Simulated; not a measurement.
## Run report: ZnS3, geometry relaxation (part 1 of 2)

- system: ZnS3 (P-42₁m, 8 atoms in the cell)
- method: DFT PBE, scalar-relativistic, plane waves, PAW, no spin polarisation

Figures and captions count atoms from 1; the log counts them from 0 in places.

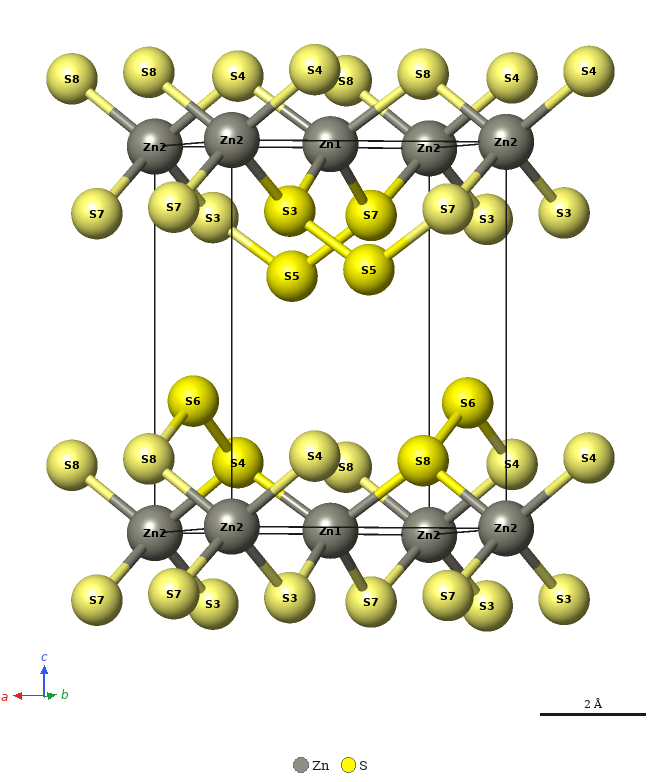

The input geometry (ball-and-stick view of the cell of the calculation, seen at an oblique angle; neighbours outside the cell are drawn fainter; atoms are numbered from 1 in the order of the input). An atom can appear more than once, as a periodic image.

Key numbers

- outcome: converged
- space group (tolerance 0.01 Å): P-42₁m (113)
- electrons treated: 60
- free energy: −12052.7051 eV
- Fermi energy: 3.358 eV
- gap on the k-point mesh: 1.71 eV
- pressure: 0.00 GPa
- final volume: 227.73 Å³
- largest force (length of the vector) at the end: 0.002 eV/Å
- final cell: a = 5.474 Å, b = 5.474 Å, c = 7.600 Å, α = 90.00°, β = 90.00°, γ = 90.00°
- hardware: 4 threads of Arm Neoverse V1, 24 GiB of memory available, shared host
- wall time: 42 s (CPU time 2.8 min)
- peak memory: 0.62 GiB

The input
```yaml
crystal:
  lattice:
    - [5.4600151382, 0.0, 0.0]
    - [0.0, 5.4600151382, 0.0]
    - [0.0, 0.0, 7.4108488258]
  atoms:
    - { symbol: Zn, position: [0.5, 0.5, 0.0] }
    - { symbol: Zn, position: [0.0, 0.0, 0.0] }
    - { symbol: S, position: [0.7253020469, 0.7746979531, 0.8212834907] }
    - { symbol: S, position: [0.7746979531, 0.2746979531, 0.1787165093] }
    - { symbol: S, position: [0.5, 0.0, 0.6669860442] }
    - { symbol: S, position: [0.0, 0.5, 0.3330139558] }
    - { symbol: S, position: [0.2746979531, 0.2253020469, 0.8212834907] }
    - { symbol: S, position: [0.2253020469, 0.7253020469, 0.1787165093] }
basis:
  ecutwfc: 420
kpoints:
  mp_grid: { grid: [6, 6, 4] }
hamiltonian:
  xc: pbe
scf:
  occupations: { method: gaussian, width: 0.02 }
output:
  forces: true
  stress: true
  eigenvalues: true
  write_density: true
  write_potential: true
  elf: true
  volumetric_format: npy
relax:
  adjacent_minimum: "off"
  f_tol: 0.005
  max_steps: 80
  cell: { stress_tol: 0.05 }
```

Command:
```bash
dft run input.yaml --threads 4 --pin off --max-ram 12288MiB --backend cpu --events-out ev --progress --plain --runs-dir out
```

Output
```
Engine: dft, aarch64-unknown-linux-gnu
Pseudopotentials: kind: paw
Pseudopotential: Zn, paw, valence charge 12, recommended cutoff 420 eV (normal), Zn.paw
Pseudopotential: S, paw, valence charge 6, recommended cutoff 420 eV (normal), S.paw
Functional definition: PBE
  parameter kappa = 0.804
  parameter beta = 0.06672455060314922
  exchange = pbe_x(kappa = kappa, mu = beta*pi^2/3)
  correlation = pbe_c(beta = beta)
Crystal: 8 atoms, lattice volume = 220.930 Å³
Basis set: ecut = 420 eV, 4301 PW (Γ), exchange–correlation on 80×80×100 points (8 copies of the dense FFT grid, shifted against one another)
Bands: 38, of which v1, the nominal top of the filled ones, is band 30 counted from 1 (29 counted from 0)
Symmetry: 8 space group operations
Space group: P-421m (ITA 113), of the structure as read, at distance tolerance 6.0e-5 Å
k-points: 30 of 144 (time reversal used)
Non-local potential: Zn, projectors of the file, l = 0: 2, l = 1: 2, l = 2: 3, l = 3: 1
Non-local potential: S, projectors of the file, l = 0: 2, l = 1: 2, l = 2: 2
PAW form: soft (Blöchl's): semilocal exchange-correlation on the pseudo side does not see the compensation charge
PAW one-centre angular grid: Zn, 590 points (default); XC on 64 Gauss nodes
PAW one-centre angular grid: S, 110 points (default); XC on 64 Gauss nodes
Initial density: superposition of atomic densities (neutral atoms: chi_scale 0, normalization atom), corrected by the library's trained network
Initial wavefunctions: pseudopotential atomic-orbital guess
Functional: x = pbe(κ = 0.804, μ = 0.2195149727645171), c = pbe(β = 0.06672455060314922)
SCF iter   1: F=—  HF=-12052.702455 eV  |F-HF|=—  |Δ(HF+E_count)|=         —  Δρ=1.78e-3  dr2=1.01e-2  ethr=1.77e-3  ⟨swp⟩=8.2  Hψ=5615  notcnv=0  defer=1
preconditioner: auto → Resta (q_TF=auto, 2.196 Å⁻¹)  ε∞=4.8  [insulator: Δε(μ)=1.703 eV  Ē_g=9.933 eV  σ=0.020 eV  W_gap=1.00  n_scr=36 (ndim 8)  ℏωp=19.4 eV  f_vac=0.175  D(μ)=0.00/eV (n_scr^D=0)  ε∞_Penn≈4.8]
SCF iter   2: F=—  HF=-12052.700794 eV  |F-HF|=—  |Δ(HF+E_count)|=   1.66e-3  Δρ=8.68e-4  dr2=1.67e-3  ethr=1.68e-5  ⟨swp⟩=2.1  Hψ=2228  notcnv=0  defer=72
SCF iter   3: F=—  HF=-12052.701485 eV  |F-HF|=—  |Δ(HF+E_count)|=   6.92e-4  Δρ=3.58e-4  dr2=2.69e-4  ethr=2.79e-6  ⟨swp⟩=2.2  Hψ=1699  notcnv=0  defer=72
SCF iter   4: F=—  HF=-12052.701662 eV  |F-HF|=—  |Δ(HF+E_count)|=   1.77e-4  Δρ=2.29e-4  dr2=9.96e-5  ethr=4.48e-7  ⟨swp⟩=2.0  Hψ=1785  notcnv=0  defer=72
SCF iter   5: F=—  HF=-12052.702030 eV  |F-HF|=—  |Δ(HF+E_count)|=   3.69e-4  Δρ=6.18e-5  dr2=1.34e-5  ethr=1.66e-7  ⟨swp⟩=2.1  Hψ=1656  notcnv=0  defer=72
SCF iter   6: F=—  HF=-12052.702051 eV  |F-HF|=—  |Δ(HF+E_count)|=   2.01e-5  Δρ=1.64e-5  dr2=1.06e-6  ethr=2.24e-8  ⟨swp⟩=2.0  Hψ=1769  notcnv=0  defer=72
SCF iter   7: F=-12052.702052 eV  HF=-12052.702052 eV  |F-HF|=7.08e-8  |Δ(HF+E_count)|=   1.81e-6  Δρ=5.43e-6  dr2=9.00e-8  ethr=1.67e-10  ⟨swp⟩=12.9  Hψ=9174  notcnv=0
SCF 1 converged in 7 iterations: F = -12052.702052 eV  dr2 = 9.00e-8
  greatest PAW one-centre occupation: 0.984 electrons in one spin orbital (limit 2), on the Zn atom at site 0 (counted from 0), in its partial waves of l = 2
relax step   1: F+E_penalty+E_count = -12052.70205240 eV  Δ(F+E_penalty+E_count) = +0.000e0 eV  max|allowed force component| = 2.281e-2 eV/Å  Δτ_max = 0.0000 Å  P = +0.065 GPa  Ω = 220.930 Å³  (7 SCF iters, dr2 threshold 1.00e-7 eV, accepted)
Crystal: 8 atoms, lattice volume = 222.880 Å³
Basis set: ecut = 420 eV, 4341 PW (Γ), exchange–correlation on 80×80×100 points (8 copies of the dense FFT grid, shifted against one another)
Initial density: handed on by an earlier stage of this run
Initial wavefunctions: those handed on with the density
iter 1 solved again at ethr=3.75e-6 eV; its pass at ethr=3.10e-3 eV (dr2=2.25e-3 eV) is discarded
SCF iter   1: F=—  HF=-12052.703203 eV  |F-HF|=—  |Δ(HF+E_count)|=         —  Δρ=1.21e-3  dr2=2.15e-3  ethr=3.75e-6  ⟨swp⟩=2.7  Hψ=5718  notcnv=0
preconditioner: auto → Resta (q_TF=auto, 2.192 Å⁻¹)  ε∞=4.8  [insulator: Δε(μ)=1.701 eV  Ē_g=9.937 eV  σ=0.020 eV  W_gap=1.00  n_scr=36 (ndim 8)  ℏωp=19.3 eV  f_vac=0.190  D(μ)=0.00/eV (n_scr^D=0)  ε∞_Penn≈4.8]
SCF iter   2: F=—  HF=-12052.702927 eV  |F-HF|=—  |Δ(HF+E_count)|=   2.75e-4  Δρ=6.68e-4  dr2=4.69e-4  ethr=3.58e-6  ⟨swp⟩=2.9  Hψ=1872  notcnv=0
SCF iter   3: F=—  HF=-12052.702955 eV  |F-HF|=—  |Δ(HF+E_count)|=   2.76e-5  Δρ=2.58e-4  dr2=1.12e-4  ethr=7.81e-7  ⟨swp⟩=2.0  Hψ=1530  notcnv=0
SCF iter   4: F=—  HF=-12052.702923 eV  |F-HF|=—  |Δ(HF+E_count)|=   3.21e-5  Δρ=9.57e-5  dr2=1.64e-5  ethr=1.87e-7  ⟨swp⟩=2.0  Hψ=1860  notcnv=0
SCF iter   5: F=—  HF=-12052.703234 eV  |F-HF|=—  |Δ(HF+E_count)|=   3.11e-4  Δρ=2.76e-5  dr2=2.69e-6  ethr=2.73e-8  ⟨swp⟩=2.0  Hψ=1509  notcnv=0
SCF iter   6: F=—  HF=-12052.703236 eV  |F-HF|=—  |Δ(HF+E_count)|=   2.16e-6  Δρ=5.89e-6  dr2=1.49e-7  ethr=4.49e-9  ⟨swp⟩=2.0  Hψ=1489  notcnv=0
SCF iter   7: F=-12052.703236 eV  HF=-12052.703236 eV  |F-HF|=1.60e-8  |Δ(HF+E_count)|=   2.34e-7  Δρ=1.90e-6  dr2=1.07e-8  ethr=5.42e-11  ⟨swp⟩=10.3  Hψ=7772  notcnv=0
SCF 2 converged in 7 iterations: F = -12052.703236 eV  dr2 = 1.07e-8
relax step   2: F+E_penalty+E_count = -12052.70323591 eV  Δ(F+E_penalty+E_count) = -1.184e-3 eV  max|allowed force component| = 7.324e-3 eV/Å  Δτ_max = 0.0200 Å  P = +0.056 GPa  Ω = 222.880 Å³  energy of the carried Pulay correction = -2.980e-4 eV  (7 SCF iters, dr2 threshold 3.25e-8 eV, accepted)
Crystal: 8 atoms, lattice volume = 225.921 Å³
Basis set: ecut = 420 eV, 4357 PW (Γ), exchange–correlation on 80×80×100 points (8 copies of the dense FFT grid, shifted against one another)
iter 1 solved again at ethr=6.30e-6 eV; its pass at ethr=3.10e-3 eV (dr2=3.78e-3 eV) is discarded
SCF iter   1: F=—  HF=-12052.704022 eV  |F-HF|=—  |Δ(HF+E_count)|=         —  Δρ=1.67e-3  dr2=3.81e-3  ethr=6.30e-6  ⟨swp⟩=2.3  Hψ=5781  notcnv=0
preconditioner: auto → Resta (q_TF=auto, 2.187 Å⁻¹)  ε∞=4.7  [insulator: Δε(μ)=1.713 eV  Ē_g=9.931 eV  σ=0.020 eV  W_gap=1.00  n_scr=36 (ndim 8)  ℏωp=19.1 eV  f_vac=0.202  D(μ)=0.00/eV (n_scr^D=0)  ε∞_Penn≈4.7]
SCF iter   2: F=—  HF=-12052.703588 eV  |F-HF|=—  |Δ(HF+E_count)|=   4.34e-4  Δρ=9.18e-4  dr2=9.14e-4  ethr=6.30e-6  ⟨swp⟩=2.3  Hψ=1881  notcnv=0
SCF iter   3: F=—  HF=-12052.703667 eV  |F-HF|=—  |Δ(HF+E_count)|=   7.93e-5  Δρ=3.75e-4  dr2=2.41e-4  ethr=1.52e-6  ⟨swp⟩=2.4  Hψ=1850  notcnv=0
SCF iter   4: F=—  HF=-12052.703584 eV  |F-HF|=—  |Δ(HF+E_count)|=   8.35e-5  Δρ=1.16e-4  dr2=2.74e-5  ethr=4.01e-7  ⟨swp⟩=2.0  Hψ=1860  notcnv=0
SCF iter   5: F=—  HF=-12052.703867 eV  |F-HF|=—  |Δ(HF+E_count)|=   2.84e-4  Δρ=3.62e-5  dr2=4.79e-6  ethr=4.56e-8  ⟨swp⟩=2.8  Hψ=1952  notcnv=0
SCF iter   6: F=—  HF=-12052.703872 eV  |F-HF|=—  |Δ(HF+E_count)|=   4.29e-6  Δρ=8.08e-6  dr2=2.66e-7  ethr=7.99e-9  ⟨swp⟩=2.0  Hψ=1489  notcnv=0
SCF iter   7: F=-12052.703872 eV  HF=-12052.703872 eV  |F-HF|=3.01e-8  |Δ(HF+E_count)|=   4.66e-7  Δρ=2.50e-6  dr2=1.74e-8  ethr=5.41e-11  ⟨swp⟩=6.6  Hψ=7605  notcnv=0
SCF 3 converged in 7 iterations: F = -12052.703872 eV  dr2 = 1.74e-8
  greatest PAW one-centre occupation: 0.984 electrons in one spin orbital (limit 2), on the Zn atom at site 1 (counted from 0), in its partial waves of l = 2
relax step   3: F+E_penalty+E_count = -12052.70387227 eV  Δ(F+E_penalty+E_count) = -6.364e-4 eV  max|allowed force component| = 1.653e-2 eV/Å  Δτ_max = 0.0267 Å  P = +0.023 GPa  Ω = 225.921 Å³  energy of the carried Pulay correction = -7.575e-4 eV  (7 SCF iters, dr2 threshold 3.25e-8 eV, accepted)
Crystal: 8 atoms, lattice volume = 227.061 Å³
Basis set: ecut = 420 eV, 4437 PW (Γ), exchange–correlation on 80×80×100 points (8 copies of the dense FFT grid, shifted against one another)
iter 1 solved again at ethr=1.27e-6 eV; its pass at ethr=3.10e-3 eV (dr2=7.65e-4 eV) is discarded
SCF iter   1: F=—  HF=-12052.703741 eV  |F-HF|=—  |Δ(HF+E_count)|=         —  Δρ=7.38e-4  dr2=7.35e-4  ethr=1.27e-6  ⟨swp⟩=3.2  Hψ=5934  notcnv=0
preconditioner: auto → Resta (q_TF=auto, 2.186 Å⁻¹)  ε∞=4.7  [insulator: Δε(μ)=1.714 eV  Ē_g=9.937 eV  σ=0.020 eV  W_gap=1.00  n_scr=36 (ndim 8)  ℏωp=19.1 eV  f_vac=0.204  D(μ)=0.00/eV (n_scr^D=0)  ε∞_Penn≈4.7]
SCF iter   2: F=—  HF=-12052.703664 eV  |F-HF|=—  |Δ(HF+E_count)|=   7.75e-5  Δρ=4.14e-4  dr2=1.75e-4  ethr=1.22e-6  ⟨swp⟩=2.4  Hψ=1642  notcnv=0
SCF iter   3: F=—  HF=-12052.703679 eV  |F-HF|=—  |Δ(HF+E_count)|=   1.48e-5  Δρ=1.30e-4  dr2=3.41e-5  ethr=2.91e-7  ⟨swp⟩=2.0  Hψ=1485  notcnv=0
SCF iter   4: F=—  HF=-12052.704073 eV  |F-HF|=—  |Δ(HF+E_count)|=   3.94e-4  Δρ=5.83e-5  dr2=5.97e-6  ethr=5.68e-8  ⟨swp⟩=2.0  Hψ=1860  notcnv=0
SCF iter   5: F=—  HF=-12052.703955 eV  |F-HF|=—  |Δ(HF+E_count)|=   1.18e-4  Δρ=1.65e-5  dr2=9.96e-7  ethr=9.95e-9  ⟨swp⟩=2.3  Hψ=1682  notcnv=0
SCF iter   6: F=—  HF=-12052.703956 eV  |F-HF|=—  |Δ(HF+E_count)|=   8.13e-7  Δρ=3.56e-6  dr2=5.76e-8  ethr=1.66e-9  ⟨swp⟩=2.0  Hψ=1508  notcnv=0
SCF iter   7: F=-12052.703956 eV  HF=-12052.703956 eV  |F-HF|=5.05e-9  |Δ(HF+E_count)|=   8.62e-8  Δρ=9.28e-7  dr2=2.80e-9  ethr=2.85e-11  ⟨swp⟩=9.2  Hψ=7481  notcnv=0
SCF 4 converged in 7 iterations: F = -12052.703956 eV  dr2 = 2.80e-9
relax step   4: F+E_penalty+E_count = -12052.70395561 eV  Δ(F+E_penalty+E_count) = -8.335e-5 eV  max|allowed force component| = 7.786e-3 eV/Å  Δτ_max = 0.0133 Å  P = +0.014 GPa  Ω = 227.061 Å³  energy of the carried Pulay correction = -9.283e-4 eV  (7 SCF iters, dr2 threshold 1.71e-8 eV, accepted)
Crystal: 8 atoms, lattice volume = 227.730 Å³
iter 1 solved again at ethr=3.28e-7 eV; its pass at ethr=3.10e-3 eV (dr2=1.97e-4 eV) is discarded
SCF iter   1: F=—  HF=-12052.703685 eV  |F-HF|=—  |Δ(HF+E_count)|=         —  Δρ=4.07e-4  dr2=1.89e-4  ethr=3.28e-7  ⟨swp⟩=3.0  Hψ=6115  notcnv=0
preconditioner: auto → Resta (q_TF=auto, 2.184 Å⁻¹)  ε∞=4.7  [insulator: Δε(μ)=1.711 eV  Ē_g=9.938 eV  σ=0.020 eV  W_gap=1.00  n_scr=36 (ndim 8)  ℏωp=19.1 eV  f_vac=0.207  D(μ)=0.00/eV (n_scr^D=0)  ε∞_Penn≈4.7]
SCF iter   2: F=—  HF=-12052.703674 eV  |F-HF|=—  |Δ(HF+E_count)|=   1.04e-5  Δρ=2.29e-4  dr2=5.43e-5  ethr=3.15e-7  ⟨swp⟩=1.0  Hψ=1140  notcnv=0
SCF iter   3: F=—  HF=-12052.704084 eV  |F-HF|=—  |Δ(HF+E_count)|=   4.10e-4  Δρ=7.06e-5  dr2=9.86e-6  ethr=9.05e-8  ⟨swp⟩=3.0  Hψ=2385  notcnv=0
SCF iter   4: F=—  HF=-12052.704081 eV  |F-HF|=—  |Δ(HF+E_count)|=   3.38e-6  Δρ=2.66e-5  dr2=1.39e-6  ethr=1.64e-8  ⟨swp⟩=2.0  Hψ=1860  notcnv=0
SCF iter   5: F=—  HF=-12052.703965 eV  |F-HF|=—  |Δ(HF+E_count)|=   1.16e-4  Δρ=8.12e-6  dr2=2.42e-7  ethr=2.32e-9  ⟨swp⟩=2.5  Hψ=1861  notcnv=0
SCF iter   6: F=—  HF=-12052.703965 eV  |F-HF|=—  |Δ(HF+E_count)|=   2.49e-7  Δρ=2.06e-6  dr2=2.03e-8  ethr=4.04e-10  ⟨swp⟩=2.0  Hψ=1508  notcnv=0
SCF iter   7: F=-12052.703965 eV  HF=-12052.703965 eV  |F-HF|=2.07e-9  |Δ(HF+E_count)|=   3.31e-8  Δρ=7.06e-7  dr2=1.38e-9  ethr=6.31e-12  ⟨swp⟩=7.3  Hψ=6395  notcnv=0
SCF 5 converged in 7 iterations: F = -12052.703965 eV  dr2 = 1.38e-9
relax step   5: F+E_penalty+E_count = -12052.70396506 eV  Δ(F+E_penalty+E_count) = -9.443e-6 eV  max|allowed force component| = 1.914e-3 eV/Å  Δτ_max = 0.0072 Å  P = -0.004 GPa  Ω = 227.730 Å³  energy of the carried Pulay correction = -1.028e-3 eV  (7 SCF iters, dr2 threshold 3.79e-9 eV, accepted)
Basis set: ecut = 420 eV, 4437 PW (Γ), exchange–correlation on 80×80×108 points (8 copies of the dense FFT grid, shifted against one another)
Initial wavefunctions: pseudopotential atomic-orbital guess (no wavefunctions were taken with the density)
iter 1 solved again at ethr=4.79e-7 eV; its pass at ethr=3.10e-3 eV (dr2=2.88e-4 eV) is discarded
SCF iter   1: F=—  HF=-12052.697673 eV  |F-HF|=—  |Δ(HF+E_count)|=         —  Δρ=2.13e-4  dr2=2.88e-6  ethr=4.79e-7  ⟨swp⟩=3.1  Hψ=8625  notcnv=0
preconditioner: auto → Resta (q_TF=auto, 2.184 Å⁻¹)  ε∞=4.7  [insulator: Δε(μ)=1.711 eV  Ē_g=9.939 eV  σ=0.020 eV  W_gap=1.00  n_scr=36 (ndim 8)  ℏωp=19.1 eV  f_vac=0.207  D(μ)=0.00/eV (n_scr^D=0)  ε∞_Penn≈4.7]
SCF iter   2: F=—  HF=-12052.702936 eV  |F-HF|=—  |Δ(HF+E_count)|=   5.26e-3  Δρ=1.13e-4  dr2=2.18e-6  ethr=4.80e-9  ⟨swp⟩=3.0  Hψ=2579  notcnv=0
SCF iter   3: F=—  HF=-12052.704711 eV  |F-HF|=—  |Δ(HF+E_count)|=   1.77e-3  Δρ=4.18e-5  dr2=1.11e-7  ethr=3.64e-9  ⟨swp⟩=2.6  Hψ=2113  notcnv=0
SCF iter   4: F=—  HF=-12052.705051 eV  |F-HF|=—  |Δ(HF+E_count)|=   3.40e-4  Δρ=2.13e-6  dr2=8.05e-9  ethr=1.86e-10  ⟨swp⟩=3.0  Hψ=2181  notcnv=0
SCF iter   5: F=—  HF=-12052.705051 eV  |F-HF|=—  |Δ(HF+E_count)|=   1.00e-7  Δρ=1.29e-6  dr2=2.50e-9  ethr=1.34e-11  ⟨swp⟩=2.0  Hψ=1861  notcnv=0
SCF iter   6: F=—  HF=-12052.705051 eV  |F-HF|=—  |Δ(HF+E_count)|=   1.40e-7  Δρ=6.07e-7  dr2=5.49e-10  ethr=4.17e-12  ⟨swp⟩=2.5  Hψ=1915  notcnv=0
SCF iter   7: F=—  HF=-12052.705051 eV  |F-HF|=—  |Δ(HF+E_count)|=   5.12e-8  Δρ=1.77e-7  dr2=1.15e-10  ethr=1.00e-12  ⟨swp⟩=2.0  Hψ=1508  notcnv=0
SCF iter   8: F=-12052.705051 eV  HF=-12052.705051 eV  |F-HF|=1.09e-10  |Δ(HF+E_count)|=  9.55e-10  Δρ=7.28e-8  dr2=2.09e-11  ethr=1.00e-12  ⟨swp⟩=6.5  Hψ=5371  notcnv=0
the search or the solves at the SCF's close seem to have found levels that the self-consistency loop had missed (the run counts 2). By its estimate they hold under 1e-12 electrons; where the run keeps them, the occupations were computed again with them
SCF 6 converged in 8 iterations: F = -12052.705051 eV  dr2 = 2.09e-11
relax step   6: F+E_penalty+E_count = -12052.70505115 eV  Δ(F+E_penalty+E_count) = -1.086e-3 eV  max|allowed force component| = 1.817e-3 eV/Å  Δτ_max = 0.0000 Å  P = -0.002 GPa  Ω = 227.730 Å³  stress off target by 1.04e-2 GPa  SCF on the basis re-selected at this cell (its energy is not comparable with the rows above)  (8 SCF iters)
```

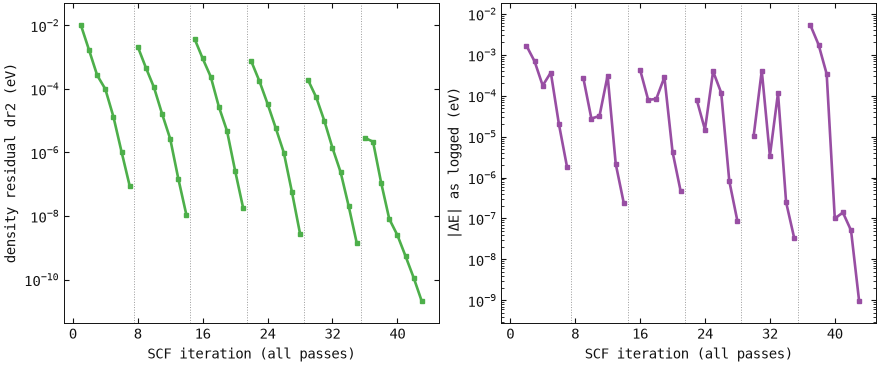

Convergence of the self-consistent field: density residual dr2 and size of the energy change against the SCF iteration. The dotted lines part the SCF passes of the relaxation: geometry steps, rejected trials and re-solves on a re-selected basis. The 6 passes take 7 to 8 iterations each, 43 in all.
